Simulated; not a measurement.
# Cl (fcc type): how the settings move a single-point run

How sensitive is a single-point run of Cl (fcc type) to its settings? A reference run comes first, then one run with altered input.

Method: reference: DFT, PBE, all-electron PAW with datasets made for the crystal, scalar-relativistic.

### 1 Starting point

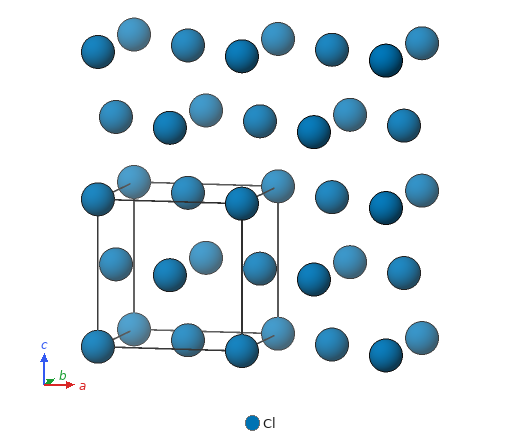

Start, viewed slightly off an axis; chlorine blue. 2×1×2 cells are drawn. Atoms on the faces are drawn again on the opposite ones. The cell drawn here is the conventional one.

Coordinates:

```cif
data_structure
_symmetry_space_group_name_H-M 'Fm-3m'
_symmetry_Int_Tables_number 225
_cell_length_a 4.2435
_cell_length_b 4.2435
_cell_length_c 4.2435
_cell_angle_alpha 90.000
_cell_angle_beta 90.000
_cell_angle_gamma 90.000
_cell_volume 76.41
loop_
_atom_site_label
_atom_site_type_symbol
_atom_site_symmetry_multiplicity
_atom_site_Wyckoff_symbol
_atom_site_fract_x
_atom_site_fract_y
_atom_site_fract_z
_atom_site_occupancy
Cl1 Cl 4 a 0.00000 0.00000 0.00000 1
```

### 2 Reference

Input file input.yaml:

```yaml
crystal:
  lattice:
    - [0.0, 2.1217465803, 2.1217465803]
    - [2.1217465803, 0.0, 2.1217465803]
    - [2.1217465803, 2.1217465803, 0.0]
  atoms:
    - { symbol: Cl, position: [0.0, 0.0, 0.0] }
kpoints:
  mp_grid: { grid: [15, 15, 15] }
scf:
  occupations: { method: fermi_dirac, width: 0.05 }
hamiltonian:
  xc: pbe
  pseudopotentials: { kind: all_electron, datasets: crystal }
output:
  forces: true
  stress: true
  eigenvalues: true
```

Launch:

```console
$ dft run input.yaml --threads 1 --pin off --max-ram 2048MiB --backend cpu --events-out ev --progress --plain --runs-dir out
```

From the output:

```text
[...]
Basis set: ecut = 220 eV, 137 PW (Γ), exchange–correlation on 30×30×30 points (8 copies of the dense FFT grid, shifted against one another)
[...]
k-points: 120 of 3375
[...]
SCF iter   1: F=—  HF=-12557.107037 eV  |F-HF|=—  |Δ(HF+E_count)|=         —  Δρ=2.84e-3  dr2=8.42e-4  ethr=1.19e-5  ⟨swp⟩=4.3  Hψ=6882  notcnv=0
preconditioner: auto → none  [metal: Δε(μ)=0.010 eV  Ē_g=18.656 eV  σ=0.050 eV  W_gap=0.05  n_scr=0 (ndim 8)  ℏωp=22.5 eV  f_vac=0.000  D(μ)=1.72/eV (n_scr^D=14)]
SCF iter   2: F=—  HF=-12557.106613 eV  |F-HF|=—  |Δ(HF+E_count)|=   4.24e-4  Δρ=1.57e-3  dr2=1.86e-4  ethr=1.19e-5  ⟨swp⟩=2.4  Hψ=1924  notcnv=0  defer=2
[...]
SCF iter   5: F=—  HF=-12557.107017 eV  |F-HF|=—  |Δ(HF+E_count)|=   5.74e-7  Δρ=2.09e-5  dr2=4.53e-8  ethr=5.06e-9  ⟨swp⟩=2.6  Hψ=1485  notcnv=0
SCF iter   6: F=-12557.107017 eV  HF=-12557.107017 eV  |F-HF|=9.02e-10  |Δ(HF+E_count)|=   1.10e-7  Δρ=1.12e-6  dr2=1.64e-10  ethr=6.47e-10  ⟨swp⟩=3.0  Hψ=1851  notcnv=0
[...]
SCF converged after 6 iterations
Free energy (F): -12557.107016 eV
[...]
E sigma→0 (E₀):  -12557.100062 eV
[...]
Fermi energy:    5.301168 eV
[...]
  P = ⅓ Tr σ = 4.3412 GPa (43.412 kbar)
[...]
```

Wall time 2 s (1 thread of Arm Neoverse V2, shared host); peak memory 0.26 GiB.

### 3 Changed: occupations.method cold, occupations.width 0.025

input.yaml, as its differences from that of step 2:

```diff
@@ -10,3 +10,3 @@
 scf:
-  occupations: { method: fermi_dirac, width: 0.05 }
+  occupations: { method: cold, width: 0.025 }
 hamiltonian:
```

Launch:

```console
$ dft run input.yaml --threads 1 --pin off --max-ram 2048MiB --backend cpu --events-out ev --progress --plain --runs-dir out
```

Standard output (excerpt; [...] marks lines left out):

```text
[...]
Pseudopotentials: kind: all_electron
Pseudopotential: Cl, paw, valence charge 7, recommended cutoff 220 eV (normal), Koelling and Harmon's equation, gaussian nucleus
Functional definition: PBE
[...]
Crystal: 1 atoms, lattice volume = 19.103 Å³
Basis set: ecut = 220 eV, 137 PW (Γ), exchange–correlation on 30×30×30 points (8 copies of the dense FFT grid, shifted against one another)
Bands: 8, of which v1, the nominal top of the filled ones, is band 4 counted from 1 (3 counted from 0)
Symmetry: 48 space group operations
Space group: Fm-3m (ITA 225), of the structure as read, at distance tolerance 2.7e-5 Å
k-points: 120 of 3375
[...]
SCF iter   1: F=—  HF=-12557.099350 eV  |F-HF|=—  |Δ(HF+E_count)|=         —  Δρ=2.86e-3  dr2=8.63e-4  ethr=1.15e-5  ⟨swp⟩=4.4  Hψ=6938  notcnv=0
[...]
SCF iter   6: F=-12557.099309 eV  HF=-12557.099309 eV  |F-HF|=8.84e-10  |Δ(HF+E_count)|=   1.08e-7  S|Δr|=    0.00e0  Δρ=1.06e-6  dr2=1.34e-10  ethr=5.74e-10  ⟨swp⟩=3.0  Hψ=1770  notcnv=0
[...]
SCF converged after 6 iterations
Stability not checked: this state was not tested for a lower state beside it, because cold or Methfessel-Paxton smearing, or corrected tetrahedra, fill the levels in a way that the test cannot read (fill_not_monotonic; see scf.lower_state_search)
Free energy (F): -12557.099308 eV
[...]
E sigma→0 (E₀):  -12557.099217 eV
Entropy (-TS):   -0.000275 eV (-0.275 meV/atom)
Past the cutoff: the bands carry plane waves up to 1.75 times it, of which those up to 1.5 times it add -0.000045 eV an atom, each by itself; the spheres take 0.000050 eV an atom off the energy for waves past 1.75 times it
By the cutoff:   a pressure is off by up to 0.005 GPa (1.2 times the spheres' own share and the shells' term, over an atom's volume, and 0.004 GPa: a bound that held against runs at twice the plane waves)
Past the cutoffs: a stress includes 0.0005 GPa for waves and charges beyond them, in addition to the slope of what the spheres take
In the spheres:  the bands' charges fall short by 3.7e-7 e at most (sound up to 1e-3)
Fermi energy:    5.300193 eV
[...]
  The terms above E_closure are by the made datasets' own strengths, without shells solved beside the bands.
--- Forces (eV/Å), atoms counted from 1 ---
  atom   1  Cl     0.00000000    -0.00000000     0.00000000
[...]
--- Stress (GPa, compression-positive) ---
        4.262679       0.000000       0.000000
       -0.000000       4.262679       0.000000
        0.000000      -0.000000       4.262679
  P = ⅓ Tr σ = 4.2627 GPa (42.627 kbar)
--- Band table (eV; the first three rows and the last of 120) ---
  k-point 0: bands = ["-10.7337", "6.2604", "6.2604", "6.2604", "16.0200", "18.8942"]
[...]
```

Wall time 2.2 s (1 thread of Arm Neoverse V2, shared host); peak memory 0.26 GiB.

Changing the smearing moves the energy by +0.8 meV/atom (σ→0 values).

### 4 All runs together

| run | ending | energy change | pressure (GPa) | gap (eV) | force (eV/Å) | cycles | time |
| --- | --- | --- | --- | --- | --- | --- | --- |
| reference | converged | 0 | 4.3 | 0.00 | 0.00 | 6 | 2 s |
| 1: occupations.method cold, occupations.width 0.025 | converged | +0.8 meV/atom (σ→0) | 4.3 | 0.00 | 0.00 | 6 | 2.2 s |

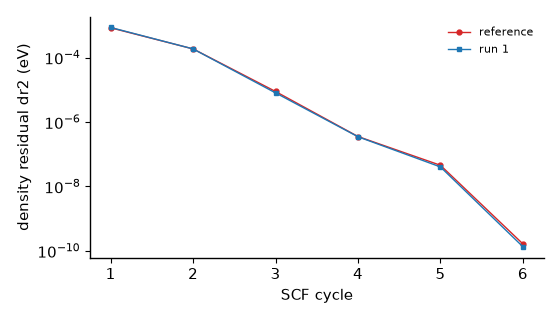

Residual by cycle in the longest SCF loop of each run; runs are numbered as in the table.

What this shows: Changing the smearing moves the energy by +0.8 meV/atom (σ→0 values).
